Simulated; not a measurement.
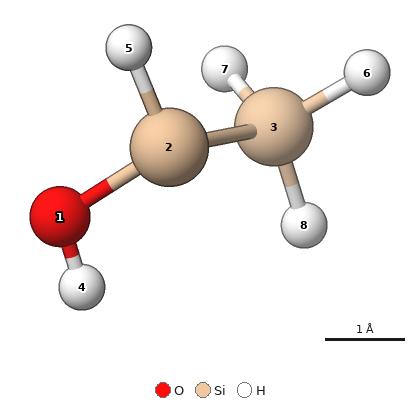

The structure (ball-and-stick view, seen at a tilt; atoms are numbered from 1 in the order of the input).

## Si₂H₅O: frequency calculation

The run: frequency calculation of Si₂H₅O, multiplicity 2, SMILES O[SiH][SiH3]. Method and program: HF/STO-3G, UHF.

The geometry was optimised with HF/STO-3G. Figures and captions count atoms from 1; the log counts them from 0 in places.

### Input file
```yaml
basis:
  gaussian:
    orbitals: STO-3G
crystal:
  periodic: [false, false, false]
  atoms:
    - {symbol: O, position_ang: [-0.903680, 0.855640, -1.738070]}
    - {symbol: Si, position_ang: [0.099915, 1.129592, -0.399148]}
    - {symbol: Si, position_ang: [0.300405, -0.712744, 0.890478]}
    - {symbol: H, position_ang: [-1.805462, 0.635257, -1.402944]}
    - {symbol: H, position_ang: [1.365295, 1.428842, -0.996448]}
    - {symbol: H, position_ang: [1.096503, -0.434045, 2.037433]}
    - {symbol: H, position_ang: [0.909000, -1.799910, 0.198823]}
    - {symbol: H, position_ang: [-0.969877, -1.159633, 1.353975]}
magnetization:
  spin_polarized: true
  initial_magnetization: 1
hamiltonian:
  xc: hf
phonons:
  temperatures: {t_min: 298.15, t_max: 298.15, t_step: 1}
```

Machine: 1 thread of Arm Neoverse V2, 24 GiB of memory available, shared host.

Launched with:
```bash
dft run input.yaml --threads 1 --pin off --max-ram 3480MiB --events-out events.jsonl --progress --plain --runs-dir runs
```

### Output
```
Functional definition: HF
  name "HF"
  exchange = exact_x
  correlation = 0
369 factors; integrals over basis functions are off by at most 1.0e-5 eV
mean field evaluation 1: about -17629.1172 eV, gradient 1.5e1 eV
mean field evaluation 2: about -17629.1656 eV, gradient 1.5e1 eV
mean field evaluation 4: about -17631.0245 eV, gradient 1.4e0 eV
mean field evaluation 8: about -17631.0723 eV, gradient 2.3e-4 eV
mean field -17631.07112489 eV, -647.9299130706 hartree, gradient 2.4e-5 eV, S^2 0.752662; 0 other end points of the search recorded, 0 dependent functions left out
the calculation of the forces begins
reference -17631.07112489 eV, -647.9299130706 hartree; 21, 20 occupied and 7, 8 virtual orbitals, 369 factors
these checks for a lower state are left out or cut short: stability, starts, cluster_reference, orbital_swaps, neighbouring_geometries, increment
369 factors; integrals over basis functions are off by at most 1.0e-5 eV
mean field evaluation 16: about -17631.0709 eV, gradient 1.2e-4 eV
mean field -17631.07090814 eV, -647.9299051050 hartree, gradient 9.3e-7 eV, S^2 0.752658; 0 other end points of the search recorded, 0 dependent functions left out
[... from here on the field's lines of each further geometry are left out, up to the last ...]
the calculation of the forces begins
reference -17631.07110638 eV, -647.9299123901 hartree; 21, 20 occupied and 7, 8 virtual orbitals, 369 factors
these checks for a lower state are left out or cut short: stability, starts, cluster_reference, orbital_swaps, neighbouring_geometries, increment
369 factors; integrals over basis functions are off by at most 1.0e-5 eV
mean field -17631.07110599 eV, -647.9299123760 hartree, gradient 9.3e-7 eV, S^2 0.752663; 0 other end points of the search recorded, 0 dependent functions left out
the calculation of the forces begins
reference -17631.07110599 eV, -647.9299123760 hartree; 21, 20 occupied and 7, 8 virtual orbitals, 369 factors
Total energy: -17631.07112489 eV, -647.9299130706 hartree
Atom 0 at    -0.903680     0.855640    -1.738070 Å, force    -0.000727     0.000134    -0.000165 eV/Å
Atom 1 at     0.099915     1.129592    -0.399148 Å, force     0.000611    -0.000416    -0.000111 eV/Å
Atom 2 at     0.300405    -0.712744     0.890478 Å, force    -0.000276     0.000147     0.000355 eV/Å
Atom 3 at    -1.805462     0.635257    -1.402944 Å, force     0.000379    -0.000004    -0.000134 eV/Å
Atom 4 at     1.365295     1.428842    -0.996448 Å, force    -0.000074     0.000229     0.000058 eV/Å
Atom 5 at     1.096503    -0.434045     2.037433 Å, force     0.000002    -0.000099     0.000001 eV/Å
Atom 6 at     0.909000    -1.799910     0.198823 Å, force     0.000035     0.000100    -0.000092 eV/Å
Atom 7 at    -0.969877    -1.159633     1.353975 Å, force     0.000050    -0.000092     0.000088 eV/Å
Dipole moment:    -0.148266     0.131428     0.305030 e Å
Vibrations: 65.26 222.66 326.88 567.36 591.05 678.43 794.34 917.28 1015.45 1169.28 1248.59 1251.15 1317.47 2835.45 2850.62 2897.10 2903.47 4238.35 cm⁻¹, zero-point energy 1.604987 eV
```

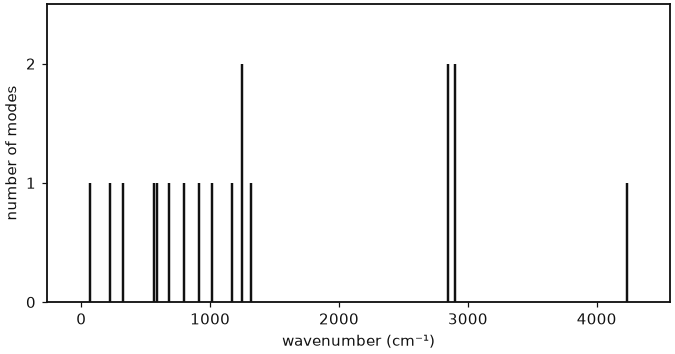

Harmonic vibrational wavenumbers from the force constants; neighbouring modes closer than 19 cm⁻¹ are counted in one stick. 18 modes from 65 to 4238 cm⁻¹, none imaginary.

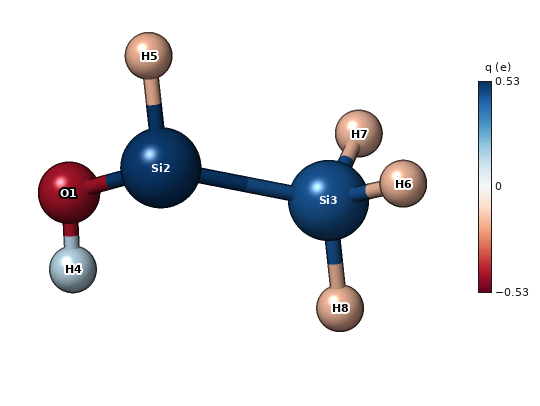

Mulliken charges, as the colour of each atom (ball-and-stick view, seen at a tilt; atoms are numbered from 1 in the order of the input; Mulliken charges depend strongly on the basis). By element: O −0.44, Si +0.46 to +0.50 and H −0.17 to +0.14 e.

### Summary

```csv
quantity,value
outcome,converged
total energy,−647.929913 hartree
basis functions,28
largest force,0.001 eV/Å
⟨S²⟩,0.753
zero-point energy,0.058982 hartree
dipole moment,1.75 D
"wavenumbers, lowest and highest",65 and 4238 cm⁻¹
wall time,13 s
peak memory,0.08 GiB
```
